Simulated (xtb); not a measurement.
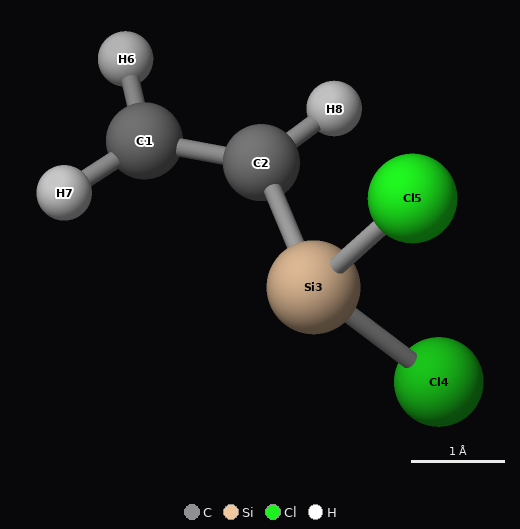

The structure as given in the input (ball-and-stick view, seen at a tilt; atoms are numbered from 1 in the order of the input). Bond lengths as drawn: Cl–Si 2.02 to 2.06 Å, C–C 1.35 Å, C–H 1.04 to 1.10 Å and C–Si 1.84 Å.

Geometry relaxation, with input and output: C2H3Cl2Si (part 1 of 3)

The run: geometry relaxation of C2H3Cl2Si, multiplicity 2, SMILES C=C[Si](Cl)Cl. Method and program: GFN2-xTB (xtb 6.7.1).

The geometry: force field.

**What the program printed**
```
* xtb version 6.7.1
   ID    Z sym.   atoms
    1    6 C      1, 2
    2   14 Si     3
    3   17 Cl     4, 5
    4    1 H      6-8

           -------------------------------------------------
          |                Calculation Setup                |
           -------------------------------------------------

          program call               : xtb input.sdf --gfn 2 -I xtb.inp --json --ohess
          coordinate file            : input.sdf
          omp threads                :                     1

           -------------------------------------------------
          |                 G F N 2 - x T B                 |
           -------------------------------------------------

      * Hamiltonian:
        H0-scaling (s, p, d)           1.850000    2.230000    2.230000
        zeta-weighting                 0.500000
      * Dispersion:
        s8                             2.700000
        a1                             0.520000
        a2                             5.000000
        s9                             5.000000
      * Repulsion:
        kExp                           1.500000    1.000000
        rExp                           1.000000
      * Coulomb:
        alpha                          2.000000
        third order                    shell-resolved
        anisotropic                    true
        a3                             3.000000
        a5                             4.000000
        cn-shift                       1.200000
        cn-exp                         4.000000
        max-rad                        5.000000

          ...................................................
          :                      SETUP                      :
          :.................................................:
          :  # basis functions                  41          :
          :  # atomic orbitals                  38          :
          :  # shells                           16          :
          :  # electrons                        29          :
          :  max. iterations                   250          :
          :  Hamiltonian                  GFN2-xTB          :
          :  restarted?                      false          :
          :  GBSA solvation                  false          :
          :  PC potential                    false          :
          :  electronic temp.          300.0000000     K    :
          :  accuracy                    1.0000000          :
          :  -> integral cutoff          0.2500000E+02      :
          :  -> integral neglect         0.1000000E-07      :
          :  -> SCF convergence          0.1000000E-05 Eh   :
          :  -> wf. convergence          0.1000000E-03 e    :
          :  Broyden damping             0.4000000          :
          :  net charge                          0          :
          :  unpaired electrons                  1          :
          ...................................................

 iter      E             dE          RMSdq      gap      omega  full diag
   1    -16.7156727 -0.167157E+02  0.563E+00    1.70       0.0  T
   2    -16.7451250 -0.294524E-01  0.277E+00    1.82       1.0  T
   3    -16.7454838 -0.358799E-03  0.148E+00    1.65       1.0  T
   4    -16.7461505 -0.666666E-03  0.544E-01    2.06       1.0  T
   5    -16.7477519 -0.160141E-02  0.253E-01    1.91       1.0  T
   6    -16.7477550 -0.302877E-05  0.164E-01    1.89       1.0  T
   7    -16.7478965 -0.141550E-03  0.633E-02    1.92       1.0  T
   8    -16.7479028 -0.632696E-05  0.408E-02    1.91       1.0  T
   9    -16.7479046 -0.177247E-05  0.312E-02    1.93       1.1  T
  10    -16.7479076 -0.295989E-05  0.138E-02    1.92       2.6  T
  11    -16.7479078 -0.255120E-06  0.610E-03    1.92       5.8  T
  12    -16.7479079 -0.113100E-06  0.431E-03    1.92       8.2  T
  13    -16.7479080 -0.649750E-07  0.401E-03    1.92       8.8  T
  14    -16.7479080 -0.509930E-07  0.257E-03    1.92      13.7  T
  15    -16.7479081 -0.284841E-07  0.870E-04    1.92      40.6  T
  16    -16.7479081  0.976613E-09  0.852E-04    1.92      41.5  T

   *** convergence criteria satisfied after 16 iterations ***

         #    Occupation            Energy/Eh            Energy/eV
      -------------------------------------------------------------
         1        2.0000           -1.0656948             -28.9990
       ...           ...                  ...                  ...
         9        2.0000           -0.4536373             -12.3441
        10        2.0000           -0.4489765             -12.2173
        11        2.0000           -0.4410166             -12.0007
        12        2.0000           -0.4316218             -11.7450
        13        2.0000           -0.4305332             -11.7154
        14        2.0000           -0.4218640             -11.4795
        15        1.0000           -0.3311231              -9.0103 (HOMO)
        16                         -0.2605643              -7.0903 (LUMO)
        17                         -0.1874960              -5.1020
        18                         -0.1749078              -4.7595
        19                         -0.0978684              -2.6631
        20                         -0.0276844              -0.7533
       ...                                ...                  ...
        38                          0.7101339              19.3237
      -------------------------------------------------------------
                  HL-Gap            0.0705588 Eh            1.9200 eV
             Fermi-level           -0.3361686 Eh           -9.1476 eV

 SCC (total)                   0 d,  0 h,  0 min,  0.007 sec
 SCC setup                      ...        0 min,  0.000 sec (  0.949%)
 Dispersion                     ...        0 min,  0.000 sec (  0.546%)
 classical contributions        ...        0 min,  0.000 sec (  0.112%)
 integral evaluation            ...        0 min,  0.001 sec ( 12.490%)
 iterations                     ...        0 min,  0.004 sec ( 64.112%)
 molecular gradient             ...        0 min,  0.001 sec ( 19.948%)
 printout                       ...        0 min,  0.000 sec (  1.693%)

         :::::::::::::::::::::::::::::::::::::::::::::::::::::
         ::                     SUMMARY                     ::
         :::::::::::::::::::::::::::::::::::::::::::::::::::::
         :: total energy             -16.618367363829 Eh    ::
         :: gradient norm              0.082822823616 Eh/a0 ::
         :: HOMO-LUMO gap              1.920002196153 eV    ::
         ::.................................................::
         :: SCC energy               -16.747901678876 Eh    ::
         :: -> isotropic ES            0.020448558739 Eh    ::
         :: -> anisotropic ES         -0.002440712538 Eh    ::
         :: -> anisotropic XC          0.005918874094 Eh    ::
         :: -> dispersion             -0.006750312450 Eh    ::
         :: repulsion energy           0.129534315047 Eh    ::
         :: add. restraining           0.000000000000 Eh    ::
         :: total charge              -0.000000000000 e     ::
         :::::::::::::::::::::::::::::::::::::::::::::::::::::

      -----------------------------------------------------------
     |                   =====================                   |
     |                        A N C O P T                        |
     |                   =====================                   |
     |               Approximate Normal Coordinate               |
     |                Rational Function Optimizer                |
      -----------------------------------------------------------

          ...................................................
          :                      SETUP                      :
          :.................................................:
          :   optimization level            normal          :
          :   max. optcycles                   200          :
          :   ANC micro-cycles                  20          :
          :   degrees of freedom                18          :
          :.................................................:
          :   RF solver                   davidson          :
          :   write xtbopt.log                true          :
          :   linear?                        false          :
          :   energy convergence         0.5000000E-05 Eh   :
          :   grad. convergence          0.1000000E-02 Eh/α :
          :   maximum RF displ.          1.0000000          :
          :   Hlow (freq-cutoff)         0.1000000E-01      :
          :   Hmax (freq-cutoff)         5.0000000          :
          :   S6 in model hess.         20.0000000          :
          ...................................................

generating ANC from exact Hessian ...
Using Lindh-Hessian (1995)
 Shifting diagonal of input Hessian by    8.4353718964072996E-003
 Lowest  eigenvalues of input Hessian
    0.000000    0.000000    0.000000    0.000000    0.000000    0.000000
    0.010000    0.011688    0.012322    0.013971    0.021992    0.040325
    0.041631    0.086518    0.105761    0.168768    0.203421    0.275974
 Highest eigenvalues
    0.360057    0.386838    0.751508    1.073323    1.373975    1.771313

........................................................................
.............................. CYCLE    1 ..............................
........................................................................

 iter      E             dE          RMSdq      gap      omega  full diag
   1    -16.7479081 -0.167479E+02  0.427E-05    1.92       0.0  T
   2    -16.7479081 -0.212097E-11  0.295E-05    1.92    1198.7  T
   3    -16.7479081 -0.980549E-12  0.255E-05    1.92    1384.7  T
     SCC iter.                  ...        0 min,  0.001 sec
     gradient                   ...        0 min,  0.001 sec
 * total energy  :   -16.6183674 Eh     change       -0.3362310E-08 Eh
   gradient norm :     0.0828233 Eh/α   predicted     0.0000000E+00 (-100.00%)
   displ. norm   :     0.3960576 α      lambda       -0.1126825E-01
   maximum displ.:     0.3207839 α      in ANC's #4, #6, #8, ...

........................................................................
.............................. CYCLE    2 ..............................
........................................................................

 iter      E             dE          RMSdq      gap      omega  full diag
   1    -16.7520733 -0.167521E+02  0.637E-01    1.91       0.0  T
   2    -16.7521556 -0.822899E-04  0.393E-01    1.86       1.0  T
   3    -16.7520102  0.145418E-03  0.231E-01    1.93       1.0  T
   4    -16.7522094 -0.199217E-03  0.787E-02    1.89       1.0  T
   5    -16.7522148 -0.535180E-05  0.553E-02    1.88       1.0  T
   6    -16.7522234 -0.862934E-05  0.359E-02    1.89       1.0  T
   7    -16.7522263 -0.284941E-05  0.155E-02    1.88       2.3  T
   8    -16.7522268 -0.535440E-06  0.672E-03    1.89       5.3  T
   9    -16.7522269 -0.106321E-06  0.483E-03    1.89       7.3  T
  10    -16.7522270 -0.846041E-07  0.313E-03    1.89      11.3  T
  11    -16.7522270 -0.622134E-07  0.162E-03    1.89      21.9  T
  12    -16.7522271 -0.589367E-08  0.118E-03    1.89      29.9  T
  13    -16.7522271 -0.556029E-08  0.534E-04    1.89      66.2  T
  14    -16.7522271 -0.672337E-09  0.140E-04    1.89     252.7  T
     SCC iter.                  ...        0 min,  0.003 sec
     gradient                   ...        0 min,  0.001 sec
 * total energy  :   -16.6240529 Eh     change       -0.5685541E-02 Eh
   gradient norm :     0.0220525 Eh/α   predicted    -0.6517902E-02 (  14.64%)
   displ. norm   :     0.2356407 α      lambda       -0.2695130E-02
   maximum displ.:     0.1286707 α      in ANC's #4, #6, #2, ...

........................................................................
.............................. CYCLE    3 ..............................
........................................................................

 iter      E             dE          RMSdq      gap      omega  full diag
   1    -16.7576727 -0.167577E+02  0.474E-01    1.96       0.0  T
   2    -16.7576849 -0.122453E-04  0.307E-01    1.96       1.0  T
   3    -16.7576233  0.616030E-04  0.123E-01    1.97       1.0  T
   4    -16.7576938 -0.704922E-04  0.429E-02    1.97       1.0  T
   5    -16.7576959 -0.211184E-05  0.255E-02    1.96       1.4  T
   6    -16.7576974 -0.153124E-05  0.168E-02    1.97       2.1  T
   7    -16.7576980 -0.551634E-06  0.106E-02    1.96       3.3  T
   8    -16.7576983 -0.290521E-06  0.767E-03    1.96       4.6  T
   9    -16.7576986 -0.356115E-06  0.445E-03    1.96       8.0  T
  10    -16.7576987 -0.953178E-07  0.217E-03    1.96      16.3  T
  11    -16.7576987 -0.219921E-07  0.107E-03    1.96      32.9  T
  12    -16.7576988 -0.432743E-08  0.474E-04    1.96      74.6  T
  13    -16.7576988 -0.257462E-09  0.139E-04    1.96     254.5  T
     SCC iter.                  ...        0 min,  0.003 sec
     gradient                   ...        0 min,  0.001 sec
 * total energy  :   -16.6246412 Eh     change       -0.5882441E-03 Eh
   gradient norm :     0.0180082 Eh/α   predicted    -0.1422393E-02 ( 141.80%)
   displ. norm   :     0.0826974 α      lambda       -0.8074460E-03
   maximum displ.:     0.0756633 α      in ANC's #7, #6, #5, ...

........................................................................
.............................. CYCLE    4 ..............................
........................................................................

 iter      E             dE          RMSdq      gap      omega  full diag
   1    -16.7552148 -0.167552E+02  0.223E-01    1.94       0.0  T
   2    -16.7552176 -0.278343E-05  0.145E-01    1.95       1.0  T
   3    -16.7552142  0.339937E-05  0.374E-02    1.95       1.0  T
   4    -16.7552185 -0.430682E-05  0.202E-02    1.95       1.8  T
   5    -16.7552192 -0.674694E-06  0.118E-02    1.95       3.0  T
   6    -16.7552194 -0.260423E-06  0.722E-03    1.95       4.9  T
   7    -16.7552196 -0.134176E-06  0.498E-03    1.95       7.1  T
   8    -16.7552197 -0.761203E-07  0.320E-03    1.95      11.0  T
   9    -16.7552197 -0.424226E-07  0.139E-03    1.95      25.5  T
  10    -16.7552197 -0.709194E-08  0.105E-03    1.95      33.7  T
  11    -16.7552197 -0.505425E-08  0.646E-04    1.95      54.8  T
  12    -16.7552197 -0.146963E-08  0.347E-04    1.95     101.8  T
     SCC iter.                  ...        0 min,  0.003 sec
     gradient                   ...        0 min,  0.001 sec
 * total energy  :   -16.6250685 Eh     change       -0.4273177E-03 Eh
   gradient norm :     0.0037273 Eh/α   predicted    -0.4064849E-03 (  -4.88%)
   displ. norm   :     0.0880929 α      lambda       -0.1314598E-03
   maximum displ.:     0.0705238 α      in ANC's #2, #4, #3, ...

........................................................................
.............................. CYCLE    5 ..............................
........................................................................
```

Run time: the xtb run behind this (8 atoms in its input) took 0.26 s on one thread of Arm Neoverse V2. The command was `xtb input.sdf --gfn 2 -I xtb.inp --json --ohess > input.out 2> xtb.err`. The host was shared with other jobs, which can slow a run.
